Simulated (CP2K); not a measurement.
**GeSiH4O2 (SMILES [OH][Ge][O][SiH3]) at PBE/DZVP-MOLOPT-SR-GTH (core potential)**

What is the vertical singlet–triplet gap of GeSiH4O2 at PBE/DZVP-MOLOPT-SR-GTH (core potential)? 

The results are computed with CP2K 2026.2.

### Step 1. The system as given

The species is GeSiH4O2 (8 atoms), meant as a singlet with charge 0. SMILES: `[OH][Ge][O][SiH3]`. The coordinates come from a PBE0-D4/def2-TZVP relaxation. This is one conformer, not always the lowest.

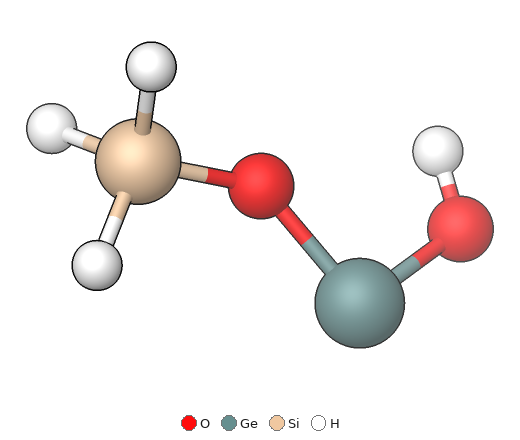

The structure, seen from a chosen angle (oxygen red, germanium teal, silicon light orange, hydrogen white).

### Step 2. A single-point energy at PBE/DZVP-MOLOPT-SR-GTH (core potential)

The input, calc.inp:

```
&GLOBAL
   PROJECT_NAME calc
   RUN_TYPE ENERGY
   PRINT_LEVEL MEDIUM
&END GLOBAL

&FORCE_EVAL
   METHOD QS
   &DFT
      BASIS_SET_FILE_NAME BASIS_MOLOPT
      POTENTIAL_FILE_NAME GTH_POTENTIALS
      ! Quickstep
      &QS
         METHOD GPW
         EPS_DEFAULT 1.0E-10
      &END QS
      ! plane-wave cutoff in Ry
      &MGRID
         CUTOFF 400
         REL_CUTOFF 50
         NGRIDS 4
      &END MGRID
      &POISSON
         PERIODIC NONE
         POISSON_SOLVER MULTIPOLE
      &END POISSON
      ! self-consistent field
      &SCF
         SCF_GUESS ATOMIC
         EPS_SCF 1.0E-06
         MAX_SCF 40
         &OT
            MINIMIZER CG
            PRECONDITIONER FULL_ALL
         &END OT
         &OUTER_SCF
            EPS_SCF 1.0E-06
            MAX_SCF 10
         &END OUTER_SCF
      &END SCF
      ! functional
      &XC
         &XC_FUNCTIONAL PBE
         &END XC_FUNCTIONAL
      &END XC
      ! extra output
      &PRINT
         &MOMENTS
            PERIODIC F
            REFERENCE COM
            MAX_MOMENT 1
         &END MOMENTS
         &MO_CUBES
            NLUMO 1
            NHOMO -1
            WRITE_CUBE F
         &END MO_CUBES
         &HIRSHFELD OFF
         &END HIRSHFELD
      &END PRINT
   &END DFT
   ! structure
   &SUBSYS
      &CELL
         ABC 10.7 11.8 9.2
         PERIODIC NONE
      &END CELL
      &COORD
         O      6.971150     8.224000     4.530700
         Ge     7.184950     6.621300     3.799800
         O      5.645350     5.918900     4.412200
         Si     4.845950     4.489600     4.324600
         H      6.148250     8.296000     5.027800
         H      3.515050     4.700700     3.698700
         H      5.609650     3.504000     3.508500
         H      4.660250     3.937900     5.691500
      &END COORD
      &KIND O
         BASIS_SET DZVP-MOLOPT-SR-GTH-q6
         POTENTIAL GTH-PBE-q6
      &END KIND
      &KIND Ge
         BASIS_SET DZVP-MOLOPT-SR-GTH-q4
         POTENTIAL GTH-PBE-q4
      &END KIND
      &KIND Si
         BASIS_SET DZVP-MOLOPT-SR-GTH-q4
         POTENTIAL GTH-PBE-q4
      &END KIND
      &KIND H
         BASIS_SET DZVP-MOLOPT-SR-GTH-q1
         POTENTIAL GTH-PBE-q1
      &END KIND
   &END SUBSYS
&END FORCE_EVAL
```

On the command line:

```sh
$ OMP_NUM_THREADS=1 cp2k.psmp -i calc.inp > calc.out 2>&1
```

Output:

```text
CP2K| version string:                                       CP2K version 2026.2
[...]
 GLOBAL| Method name                                                        CP2K
[...]
 GLOBAL| Run type                                                         ENERGY
[...]
 DFT| Spin restricted Kohn-Sham (RKS) calculation                            RKS
 DFT| Multiplicity                                                             1
[...]
 DFT| Charge                                                                   0
[...]
 FUNCTIONAL| PBE:
 QS| Method:                                                                 GPW
[...]
 QS| Density cutoff [a.u.]:                                                200.0
[...]
 QS| Relative density cutoff [a.u.]:                                        25.0
[...]
                             - Atoms:                                          8
[...]
                             - Spherical basis functions:                     72
[...]
 Number of electrons:                                                         24
[...]
     1 OT CG       0.15E+00    1.8     0.19334002       -39.8771550290 -3.99E+01
[...]
     4 OT CG       0.12E+00    2.0     0.00000040       -42.2948435520 -5.72E-11
  *** SCF run converged in     4 steps ***
[...]
  Overlap energy of the core charge distribution:               0.00000023687621
  Self energy of the core charge distribution:               -107.31066662232384
  Core Hamiltonian energy:                                     30.00313008409042
  Hartree energy:                                              45.82086317981626
  Exchange-correlation energy:                                -10.80817043042903
  Total energy:                                               -42.29484355196997
[...]
                     Mulliken Population Analysis
 #  Atom  Element  Kind  Atomic population                           Net charge
       1     O        1          6.476170                             -0.476170
       2     Ge       2          3.268019                              0.731981
       3     O        1          6.599114                             -0.599114
       4     Si       3          3.961990                              0.038010
       5     H        4          0.851104                              0.148896
       6     H        4          0.945180                              0.054820
       7     H        4          0.952702                              0.047298
       8     H        4          0.945720                              0.054280
 # Total charge                             24.000000                  0.000000
[...]
  Dipole moment [Debye]
    X=  0.9655889E-04 Y= -0.7776606E+00 Z= -0.3103014E+00  Total=      0.8372831
[...]
 HOMO - LUMO gap [eV] :    4.162551
 ENERGY| Total FORCE_EVAL ( QS ) energy [hartree]            -42.294843551969969
[...]
```

Run time: 2.3 min. Hardware: 1 thread of Arm Neoverse V1, shared host; peak memory 0.93 GiB.

### Step 3. The triplet

The input, gas.inp:

```
&GLOBAL
  PROJECT gas
  RUN_TYPE ENERGY
  PRINT_LEVEL MEDIUM
&END GLOBAL
&FORCE_EVAL
  METHOD QS
  &DFT
    BASIS_SET_FILE_NAME BASIS_MOLOPT
    POTENTIAL_FILE_NAME GTH_POTENTIALS
    MULTIPLICITY 3
    LSD T
    ! Quickstep
    &QS
      METHOD GPW
      EPS_DEFAULT 1.0E-10
    &END QS
    &MGRID
      CUTOFF 400
      REL_CUTOFF 50
      NGRIDS 4
    &END MGRID
    ! no periodic images
    &POISSON
      PERIODIC NONE
      POISSON_SOLVER MULTIPOLE
    &END POISSON
    &SCF
      SCF_GUESS ATOMIC
      EPS_SCF 1.0E-05
      MAX_SCF 40
      &OT
        MINIMIZER DIIS
        PRECONDITIONER FULL_ALL
      &END OT
      &OUTER_SCF
        EPS_SCF 1.0E-05
        MAX_SCF 2
      &END OUTER_SCF
    &END SCF
    ! functional
    &XC
      &XC_FUNCTIONAL PBE
      &END XC_FUNCTIONAL
    &END XC
    ! extra output
    &PRINT
      &MOMENTS
        PERIODIC F
        REFERENCE COM
        MAX_MOMENT 1
      &END MOMENTS
      &MO_CUBES
        NLUMO 2
        NHOMO -1
        WRITE_CUBE F
      &END MO_CUBES
      &HIRSHFELD OFF
      &END HIRSHFELD
    &END PRINT
  &END DFT
  ! atoms, cell and kinds
  &SUBSYS
    &CELL
      ABC 10.7 11.8 9.2
      PERIODIC NONE
    &END CELL
    &COORD
      O      1.410100     2.505300     0.149500
      Ge     1.623900     0.902600    -0.581400
      O      0.084300     0.200200     0.031000
      Si    -0.715100    -1.229100    -0.056600
      H      0.587200     2.577300     0.646600
      H     -2.046000    -1.018000    -0.682500
      H      0.048600    -2.214700    -0.872700
      H     -0.900800    -1.780800     1.310300
    &END COORD
    &TOPOLOGY
      &CENTER_COORDINATES
      &END CENTER_COORDINATES
    &END TOPOLOGY
    &KIND O
      BASIS_SET DZVP-MOLOPT-SR-GTH-q6
      POTENTIAL GTH-PBE-q6
    &END KIND
    &KIND Ge
      BASIS_SET DZVP-MOLOPT-SR-GTH-q4
      POTENTIAL GTH-PBE-q4
    &END KIND
    &KIND Si
      BASIS_SET DZVP-MOLOPT-SR-GTH-q4
      POTENTIAL GTH-PBE-q4
    &END KIND
    &KIND H
      BASIS_SET DZVP-MOLOPT-SR-GTH-q1
      POTENTIAL GTH-PBE-q1
    &END KIND
  &END SUBSYS
&END FORCE_EVAL
```

On the command line:

```sh
$ OMP_NUM_THREADS=1 cp2k.psmp gas.inp > gas.out
```

Output, shortened:

```text
CP2K| version string:                                       CP2K version 2026.2
[...]
 GLOBAL| Method name                                                        CP2K
[...]
 GLOBAL| Run type                                                         ENERGY
[...]
 DFT| Spin unrestricted (spin-polarized) Kohn-Sham calculation               UKS
 DFT| Multiplicity                                                             3
[...]
 DFT| Charge                                                                   0
[...]
 FUNCTIONAL| PBE:
 QS| Method:                                                                 GPW
[...]
 QS| Density cutoff [a.u.]:                                                200.0
[...]
 QS| Relative density cutoff [a.u.]:                                        25.0
[...]
                             - Atoms:                                          8
[...]
                             - Spherical basis functions:                     72
[...]
 Number of electrons:                                                         13
[...]
     1 OT DIIS     0.15E+00    3.1     0.09437490       -39.9510205854 -4.00E+01
[...]
    30 OT DIIS     0.15E+00    3.4     0.00000948       -42.1639572368 -6.85E-08
  *** SCF run converged in    30 steps ***
[...]
  Overlap energy of the core charge distribution:               0.00000023687621
  Self energy of the core charge distribution:               -107.31066662232384
  Core Hamiltonian energy:                                     30.03977480362281
  Hartree energy:                                              45.91490738714186
  Exchange-correlation energy:                                -10.80797304208379
  Total energy:                                               -42.16395723676673
[...]
                     Mulliken Population Analysis
 #  Atom  Element  Kind  Atomic population (alpha,beta) Net charge  Spin moment
       1     O        1         3.326885     3.125278    -0.452162     0.201607
       2     Ge       2         2.475126     0.912858     0.612016     1.562268
       3     O        1         3.382116     3.162283    -0.544399     0.219834
       4     Si       3         1.965089     1.967064     0.067848    -0.001975
[...]
  Dipole moment [Debye]
    X= -0.2632322E+00 Y= -0.1206030E+01 Z= -0.3159986E+00  Total=      1.2742272
[...]
 HOMO - LUMO gap [eV] :    1.257861
 ENERGY| Total FORCE_EVAL ( QS ) energy [hartree]            -42.163957236766734
[...]
```

It took 1.8 min on 1 thread of Arm Neoverse V1, shared host; peak memory 1.2 GiB.

### Step 4. Summary of results

At PBE/DZVP-MOLOPT-SR-GTH (core potential):

| quantity | value |
| --- | --- |
| singlet: total energy | -42.29484 Eh |
| singlet: dipole moment | 0.84 D |
| singlet: HOMO energy | -6.56 eV |
| singlet: LUMO energy | -2.39 eV |
| singlet: HOMO–LUMO gap | 4.16 eV |
| triplet: total energy | -42.16396 Eh |
| triplet: dipole moment | 1.27 D |
| triplet: HOMO energy (highest over α and β) | -3.08 eV |
| triplet: ⟨S²⟩ | 2.003 |
| vertical energy of the triplet above the singlet | 3.562 eV |

At this shape the triplet lies 3.56 eV (82 kcal/mol) above the singlet.
